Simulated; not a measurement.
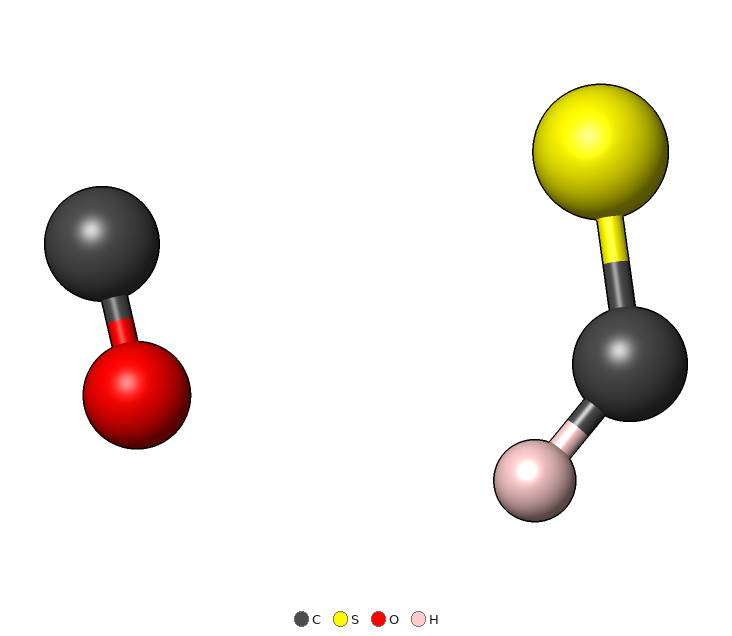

The species is neutral and a spin doublet. The geometry was computed by an optimisation with PBE0-D4/def2-TZVP. No frequency run is at hand to confirm it as a minimum. Level of theory: UKS PBE0-D4/def2-TZVPP.

**What is the ⟨S²⟩ of the determinant?**

0.758.

**Give the HOMO energy (Kohn–Sham orbital) at this level.**

−6.02 eV.

Time and hardware: the PBE0-D4/def2-TZVPP run behind this (5 atoms in its input) took 2.9 s of wall time on 2 threads of Arm Neoverse V2. The host was shared, so the time is rough. The program was a development build.
